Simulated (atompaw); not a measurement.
Atompaw 4.2.0.5 input:

```
H 1
LDA-PW scalarrelativistic loggrid 1500 logderivrange -2 5 176
1 0 0 0 0 0
1 0 1
0 0 0
v
1
1.30 1.25 1.20 1.10
y
-0.05
n
y
0.3
n
bloechl sinc
2 0.5 vpsmatchnc
```

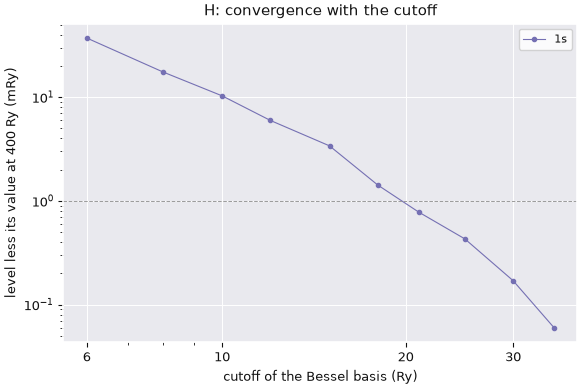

The pseudo-atom Hamiltonian at the reference potential is diagonalised in spherical Bessel functions (20 bohr box) up to the cutoff. Curves: distance of each valence level from its value at 400 Ry.

Question: At which cutoff does each level come within 1 mRy for good?

Answer: 1s: 21 Ry.

Question: From which cutoff is the occupation-weighted sum of levels good to 10 mRy, and to 1 mRy?

Answer: 12 Ry and 21 Ry, on the ladder of cutoffs that was run.

Timing: the calculation behind this took 0.41 s (wall time) on one thread (processor not recorded).
